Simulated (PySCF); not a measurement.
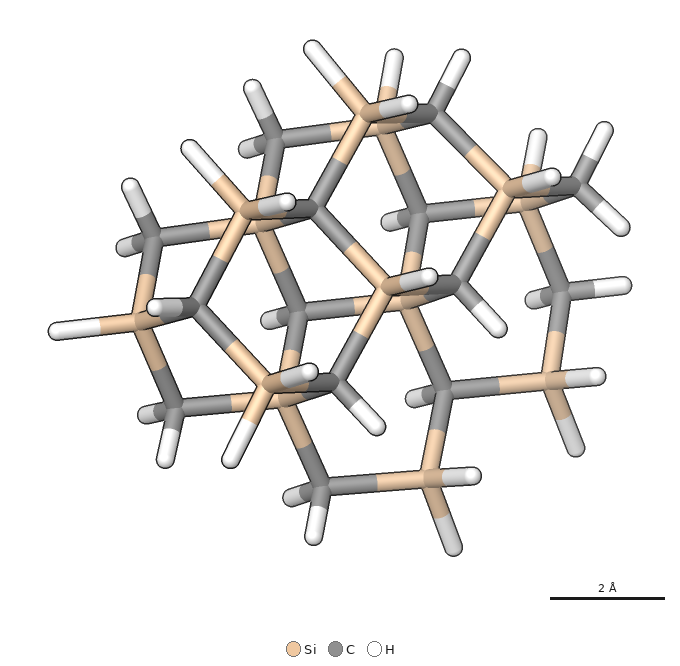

Figure 1. The input geometry (stick view, seen at an oblique angle).

NMR shielding calculation, with input and output: C14H34Si13

System: C14H34Si13.
Method: GIAO KT3/pcSseg-1 NMR shielding, non-relativistic, gas phase (PySCF 2.14.0).

The geometry comes from this level: GFN2-xTB. Figures and captions count atoms from 1; the log counts them from 0 in places.

## Input
```
{"job": {"kind": "nmr", "xc": "KT3", "basis": "pcSseg-1", "pop": false}, "charge": 0, "multiplicity": 1}
Si    -3.448636    -1.243626    -0.749426
C     -3.392743     0.554322    -1.338276
C      1.283510    -2.129248    -1.345533
C     -1.872217    -2.140132    -1.292942
C     -0.296853    -4.796330    -1.339179
C      2.803060    -1.173816     1.177621
Si     2.835793    -1.221860    -0.729149
C     -0.237003    -1.195896     1.193527
Si    -0.286672    -1.234093    -0.716459
Si     1.289456    -2.110757     1.844187
C      1.327142    -3.885976     1.164618
Si     1.280599    -3.923867    -0.734096
Si    -1.892220    -3.956072    -0.756439
C      1.236946     3.268070    -1.409791
C      2.802251     0.546182    -1.414071
C     -1.791427     3.261655    -1.416566
C     -0.279193     0.566479    -1.345925
C     -0.274681     4.130447     1.168653
Si    -0.279683     4.187965    -0.738950
Si     1.271015     3.267213     1.855436
C      1.294091     1.493786     1.183809
Si     1.283690     1.480452    -0.740859
Si     2.815516     0.592414     1.863780
Si    -1.817161     3.272372     1.863156
C     -1.796214     1.511830     1.172120
Si    -1.835991     1.477922    -0.738898
Si    -0.262942     0.593392     1.827605
H     -4.637966    -1.913194    -1.314583
H     -3.603367    -1.294455     0.715127
H     -3.431490     0.578391    -2.425420
H     -4.282341     1.074748    -0.990931
H      1.287918    -2.127264    -2.435065
H     -1.862450    -2.131909    -2.384866
H     -0.287808    -4.832391    -2.426659
H     -0.291993    -5.830740    -1.003945
H      3.698921    -1.675478     1.541229
H      4.059567    -1.920524    -1.204897
H     -1.126523    -1.699748     1.569026
H      1.303268    -2.153642     3.327818
H      2.223391    -4.386321     1.521278
H      0.487644    -4.448809     1.564091
H      2.460816    -4.652773    -1.263072
H     -3.058542    -4.653392    -1.334645
H     -2.024004    -4.074817     0.705566
H      1.215483     3.261209    -2.496870
H      2.144917     3.791937    -1.124187
H      2.781551     0.528386    -2.500723
H      3.713270     1.065736    -1.131223
H     -2.701916     3.785949    -1.139228
H     -1.762468     3.253929    -2.503582
H     -0.276390     0.560077    -2.436000
H     -0.269746     5.154654     1.539005
H     -0.286918     5.598619    -1.207845
H      2.491022     4.017220     1.487325
H      1.234797     3.269999     3.331940
H      4.069514     1.286056     1.498886
H      2.787629     0.558801     3.340378
H     -3.048395     3.997374     1.483353
H     -1.793831     3.261680     3.339031
H     -2.679997     0.993925     1.541745
H     -0.284104     0.585678     3.317777
```

The first line tells a small driver script what to run in PySCF; the rest is the geometry in Å.

Run as:
```bash
OMP_NUM_THREADS=2 python <driver script> task.json out
```

## Output
```
start: PBE on a coarse grid of 52967 points
cycle   1  E = -4313.9713235720  dE =  3.208e+00  |g| = 1.676e+00  |ddm| = 8.377e+00
cycle   2  E = -4312.4988833436  dE =  1.472e+00  |g| = 2.797e+00  |ddm| = 5.058e+00
cycle   3  E = -4314.5650810930  dE = -2.066e+00  |g| = 6.016e-01  |ddm| = 4.385e+00
cycle   4  E = -4314.6703612546  dE = -1.053e-01  |g| = 1.343e-01  |ddm| = 1.314e+00
cycle   5  E = -4314.6740334120  dE = -3.672e-03  |g| = 6.991e-02  |ddm| = 2.846e-01
cycle   6  E = -4314.6753813022  dE = -1.348e-03  |g| = 1.582e-02  |ddm| = 1.194e-01
cycle   7  E = -4314.6754411454  dE = -5.984e-05  |g| = 5.063e-03  |ddm| = 3.092e-02
final grid: 426747 points
cycle   8  E = -4356.7590491995  dE = -1.049e-01  |g| = 4.384e-01  |ddm| = 1.398e+00
cycle   9  E = -4356.7656992624  dE = -6.650e-03  |g| = 2.163e-01  |ddm| = 5.217e-01
cycle  10  E = -4356.7687572948  dE = -3.058e-03  |g| = 4.332e-02  |ddm| = 2.135e-01
cycle  11  E = -4356.7692663405  dE = -5.090e-04  |g| = 8.486e-03  |ddm| = 6.202e-02
cycle  12  E = -4356.7692864803  dE = -2.014e-05  |g| = 2.644e-03  |ddm| = 1.787e-02
cycle  13  E = -4356.7692916577  dE = -5.177e-06  |g| = 7.003e-04  |ddm| = 5.953e-03
cycle  14  E = -4356.7692890640  dE =  2.594e-06  |g| = 3.244e-04  |ddm| = 1.545e-03
cycle  15  E = -4356.7692896378  dE = -5.738e-07  |g| = 9.229e-05  |ddm| = 6.453e-04
converged SCF energy = -4356.7692896378

GIAO shielding tensors (ppm)
atom      isotropic    diamagn.    paramagn.     s11        s22        s33       span
  0 Si     411.741     884.746    -473.005    372.540    403.849    458.833     86.294
  1 C      179.786     260.589     -80.803    172.300    182.029    185.028     12.728
  2 C      180.658     264.555     -83.897    177.654    179.900    184.420      6.766
  3 C      182.198     266.116     -83.918    177.148    178.602    190.843     13.695
  4 C      184.564     257.418     -72.853    172.971    185.995    194.728     21.758
  5 C      191.832     265.211     -73.378    182.047    187.416    206.034     23.988
  6 Si     386.372     885.079    -498.706    364.855    391.216    403.046     38.191
  7 C      181.602     267.956     -86.353    175.819    181.932    187.056     11.237
  8 Si     376.683     886.284    -509.601    363.608    376.875    389.566     25.958
  9 Si     386.208     885.533    -499.325    356.472    396.003    406.150     49.678
 10 C      186.189     259.509     -73.320    178.920    187.691    191.955     13.034
 11 Si     386.155     883.936    -497.781    362.419    391.945    404.101     41.682
 12 Si     411.627     883.064    -471.437    373.885    402.187    458.808     84.923
 13 C      179.728     261.088     -81.360    174.392    182.063    182.728      8.337
 14 C      179.320     262.171     -82.851    175.163    179.130    183.666      8.503
 15 C      180.363     261.379     -81.016    175.200    181.894    183.996      8.796
 16 C      172.623     265.865     -93.242    169.458    171.070    177.342      7.884
 17 C      195.027     263.203     -68.176    181.229    189.225    214.628     33.399
 18 Si     385.538     883.185    -497.646    361.135    395.687    399.794     38.659
 19 Si     408.480     884.625    -476.146    384.893    389.075    451.470     66.577
 20 C      189.984     270.084     -80.099    180.268    193.959    195.726     15.458
 21 Si     371.667     884.238    -512.571    359.900    377.438    377.662     17.762
 22 Si     411.162     885.634    -474.472    385.994    392.653    454.839     68.844
 23 Si     408.055     884.181    -476.126    381.834    394.505    447.827     65.993
 24 C      185.062     265.999     -80.937    177.789    182.875    194.521     16.732
 25 Si     371.588     885.164    -513.577    359.462    374.118    381.184     21.722
 26 Si     383.772     887.250    -503.479    358.115    390.026    403.174     45.059
 27 H       27.325      30.200      -2.876     21.882     25.714     34.378     12.496
 28 H       27.539      33.476      -5.937     25.539     26.522     30.556      5.017
 29 H       31.735      34.229      -2.494     27.651     29.292     38.262     10.612
 30 H       31.862      31.921      -0.059     26.567     29.460     39.558     12.991
 31 H       32.328      38.145      -5.817     28.193     30.398     38.392     10.199
 32 H       32.133      37.091      -4.958     28.398     30.180     37.822      9.424
 33 H       31.762      30.864       0.898     27.865     28.536     38.884     11.019
 34 H       31.956      26.055       5.901     26.839     27.968     41.061     14.221
 35 H       32.233      32.313      -0.080     26.177     28.042     42.480     16.304
 36 H       26.569      32.361      -5.792     22.426     23.924     33.359     10.933
 37 H       31.698      39.756      -8.058     28.219     28.683     38.192      9.973
 38 H       26.662      32.274      -5.613     22.456     25.014     32.515     10.059
 39 H       31.721      29.785       1.936     26.552     28.007     40.603     14.051
 40 H       31.673      32.658      -0.984     27.285     29.462     38.273     10.988
 41 H       26.809      30.359      -3.549     22.752     24.300     33.376     10.625
 42 H       27.317      28.766      -1.449     22.050     25.696     34.205     12.156
 43 H       27.547      31.707      -4.160     25.514     26.373     30.755      5.241
 44 H       31.998      35.033      -3.035     28.269     28.892     38.834     10.564
 45 H       31.405      33.395      -1.989     27.406     28.435     38.374     10.968
 46 H       31.963      36.076      -4.113     28.337     28.921     38.631     10.294
 47 H       31.415      34.383      -2.969     27.452     28.383     38.409     10.957
 48 H       31.521      32.504      -0.983     27.493     28.028     39.041     11.548
 49 H       32.031      34.742      -2.711     28.396     28.930     38.766     10.370
 50 H       32.196      40.944      -8.748     29.486     30.485     36.618      7.132
 51 H       32.202      27.435       4.767     26.274     26.853     43.480     17.206
 52 H       26.421      29.284      -2.864     22.568     22.880     33.813     11.245
 53 H       27.100      30.788      -3.688     23.526     24.552     33.222      9.695
 54 H       27.318      30.337      -3.018     23.331     25.338     33.286      9.955
 55 H       27.136      31.768      -4.632     23.401     24.646     33.360      9.960
 56 H       27.322      31.402      -4.079     23.218     25.408     33.340     10.122
 57 H       27.016      30.161      -3.144     23.240     24.112     33.698     10.458
 58 H       27.163      29.695      -2.532     23.708     24.237     33.544      9.837
 59 H       31.976      37.140      -5.164     26.567     29.866     39.494     12.927
 60 H       26.698      35.291      -8.593     23.087     25.391     31.616      8.529
```

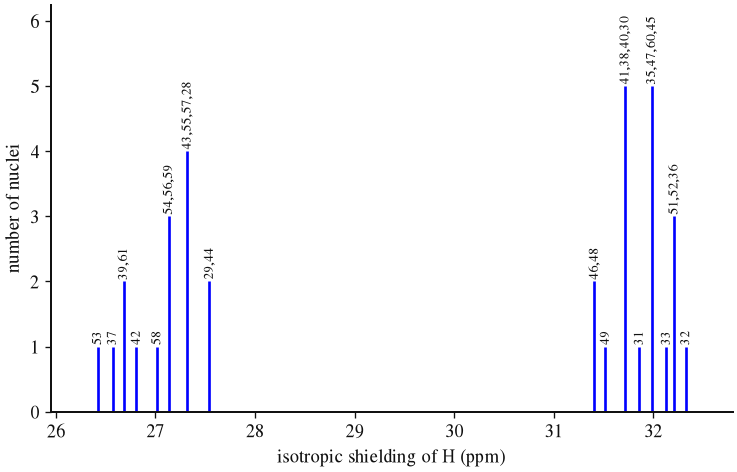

Figure 2. Isotropic shieldings of the hydrogen nuclei in this fixed geometry, labelled by atom number; shielding grows to the right, so chemical shift grows to the left. The least shielded is H53 (26.4 ppm), the most shielded H32 (32.3 ppm).

## Key numbers

```csv
quantity,value
outcome,converged
total energy,−4356.769290 hartree
HOMO,−5.97 eV
LUMO,−0.78 eV
dipole moment,2.50 D
"isotropic shielding, Si",371.6 to 411.7 ppm
"isotropic shielding, C",172.6 to 195.0 ppm
"isotropic shielding, H",26.4 to 32.3 ppm
hardware,"2 CPU threads, shared host"
wall time,65 s (CPU time 2.1 min)
peak memory,1.5 GiB
```

Hardware used: 2 threads of Intel Xeon 6975P-C. The machine was shared with other jobs.
